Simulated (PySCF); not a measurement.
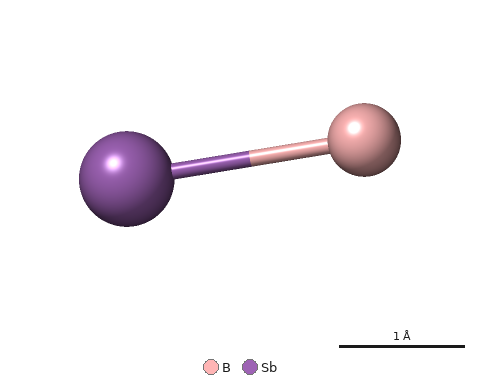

A diatomic species, drawn at its MP2/STO-3G (ROHF) bond length. State: neutral, triplet. Singly occupied orbitals: σ↑ π↑. Program: PySCF 2.14.0; non-relativistic.

Give the equilibrium distance and the harmonic wavenumber with CCSD(T)/STO-3G (ROHF); MP2/STO-3G (ROHF); PBE/STO-3G (UKS).

The species is BSb.

| level | r_e (Å) | ω_e (cm⁻¹) |
| --- | --- | --- |
| CCSD(T)/STO-3G (ROHF) | 1.974 | 739 |
| MP2/STO-3G (ROHF) | 1.944 | 826 |
| PBE/STO-3G (UKS) | 1.937 | 755 |

The run warned: fragment energies failed.
